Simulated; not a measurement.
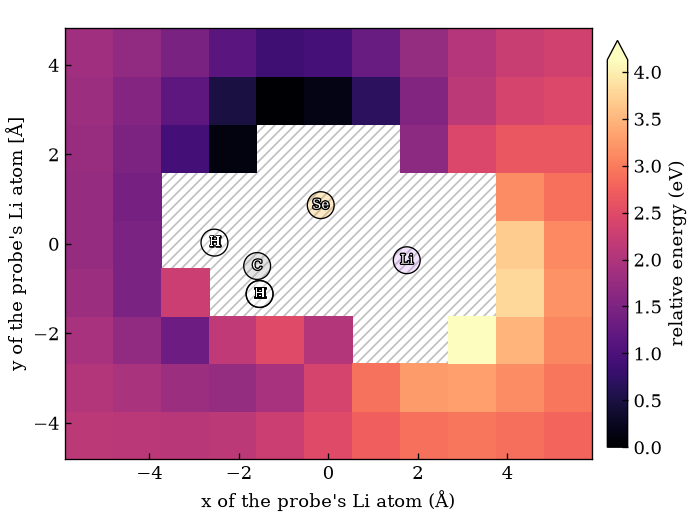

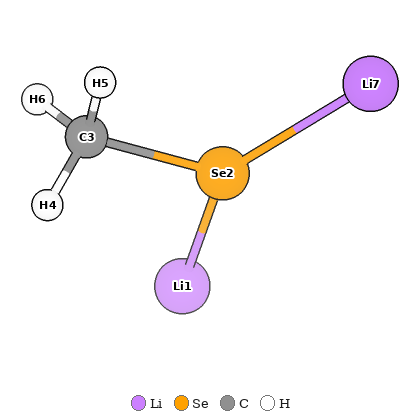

Energy landscape of CH₃LiSe (SMILES [Li][Se]C) with the probe Li+. The probe is moved over the molecule's main plane. The first coordinate is: x of the probe's Li atom; the second: y of the probe's Li atom. Nothing is relaxed (molecule and probe rigid). The scan uses an 11 × 9 grid. At 25 points there is no value (left out of the scan, as a rule where atoms come close). Points are written as (first, second). All energies are given in eV relative to the lowest grid point. Energies and slopes of some neighbouring points disagree (a jump in structure or state, or too coarse a mesh). The restricted reference is unstable at some or all points, so the energies there are unreliable. Level of theory: RHF-MP2, frozen core/def2-TZVP.

Drawn: one coloured cell a grid point, labelled circles for the molecule's atoms, projected on the plane, one colour for all values above the top of the scale, hatched blanks where no value was computed. The second picture is the structure at the lowest point.

Summarise what can be read from the map.

The lowest grid point is at (−1.07 Å, 3.21 Å) [nearest 1 Se at 2.51 Å]. The highest grid point, (3.21 Å, −2.14 Å) [nearest 1 Li at 2.29 Å], lies 4.13 eV above the lowest.

The values on the grid:

```
y of the probe's Li atom ↓, x of the probe's Li atom →  −5.35  −4.28  −3.21  −2.14  −1.07  0.00  1.07  2.14  3.21  4.28  5.35
                                                  4.28   1.85   1.70   1.46   1.13   0.88  0.93  1.29  1.73  2.06  2.25  2.33
                                                  3.21   1.80   1.58   1.16   0.49   0.00  0.15  0.69  1.54  2.13  2.38  2.45
                                                  2.14   1.77   1.49   0.91   0.12      –     –     –  1.65  2.44  2.65  2.65
                                                  1.07   1.75   1.43      –      –      –     –     –     –     –  3.14  2.89
                                                  0.00   1.76   1.47      –      –      –     –     –     –     –  3.69  3.11
                                                 −1.07   1.82   1.47   2.27      –      –     –     –     –     –  3.80  3.18
                                                 −2.14   1.93   1.70   1.34   2.15   2.48  2.05     –     –  4.13  3.48  3.10
                                                 −3.21   2.04   1.94   1.80   1.73   1.93  2.38  2.91  3.27  3.30  3.14  2.94
                                                 −4.28   2.12   2.10   2.08   2.12   2.26  2.49  2.73  2.89  2.94  2.88  2.78
```

The input of one point:

```yaml
crystal:
  periodic: [false, false, false]
  atoms:
    - { symbol: Li, position_ang: [1.755277, -0.36716, 0.0] }
    - { symbol: Se, position_ang: [-0.167032, 0.863771, 0.0] }
    - { symbol: C, position_ang: [-1.588245, -0.496611, 0.0] }
    - { symbol: H, position_ang: [-1.535148, -1.120233, 0.890517] }
    - { symbol: H, position_ang: [-2.542516, 0.026594, -0.001879] }
    - { symbol: H, position_ang: [-1.533024, -1.122673, -0.888676] }
    - { symbol: Li, position_ang: [-1.07, 3.21, 0.0] }
total_charge: 1
basis:
  gaussian: { orbitals: def2-TZVP }
hamiltonian:
  xc: hf
output:
  forces: true
correlation:
  method: mp2
```

The whole map (74 points run) took 8.2 min on 1 thread of Arm Neoverse V1, with other jobs on the host.
